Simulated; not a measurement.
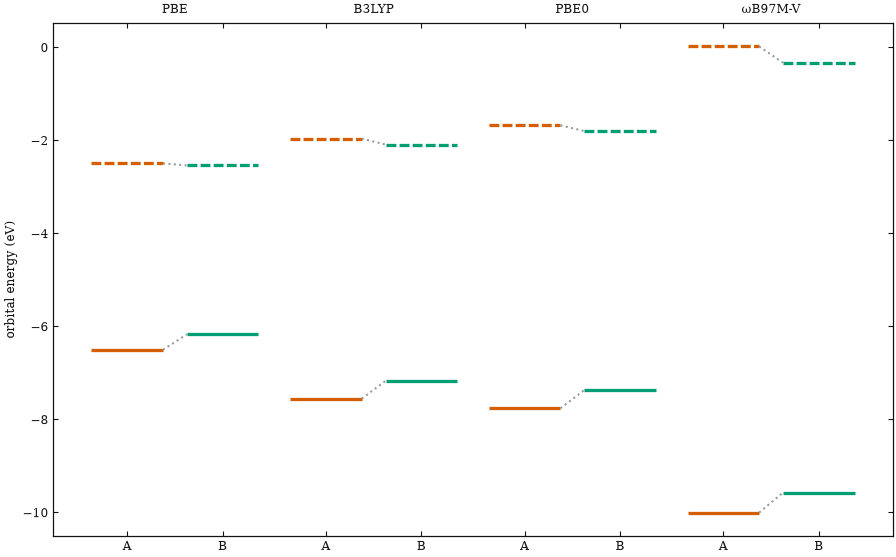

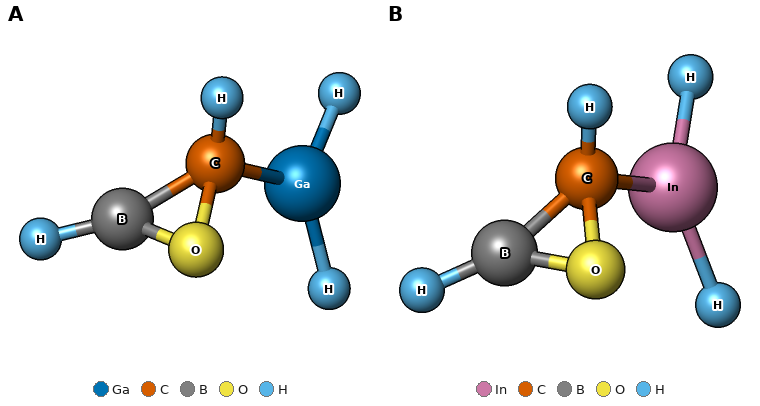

One change: A, CH₄BGaO (SMILES [GaH2][C@H]1BO1), becomes B, CH₄BInO (SMILES [InH2][C@H]1BO1). GaH₂ on C is replaced by InH₂. HOMO (solid) and LUMO (dashed) computed in def2-TZVPP at PBE0-D4/def2-TZVP geometries, both minima by their frequencies, gas phase. Empty levels above zero depend strongly on the basis.

### What does the change do to HOMO and LUMO?

PBE: the HOMO rises by 0.33 eV, the LUMO falls by 0.05 eV, and the separation goes from 4.01 to 3.63 eV. B3LYP: the HOMO rises by 0.38 eV, the LUMO falls by 0.13 eV, and the separation goes from 5.59 to 5.08 eV. PBE0: the HOMO rises by 0.39 eV, the LUMO falls by 0.12 eV, and the separation goes from 6.08 to 5.57 eV. ωB97M-V: the HOMO rises by 0.43 eV, the LUMO falls by 0.35 eV, and the separation goes from 10.02 to 9.24 eV.

### Do the functionals agree on the effect?

They agree on the direction for both levels; the HOMO shift lies between 0.33 and 0.43 eV and the LUMO shift between −0.35 and −0.05 eV, while the separations themselves differ by up to 6.0 eV between functionals.

Known limits of this run: core potentials past krypton; spin-orbit coupling is left out, and with In it can shift these values.
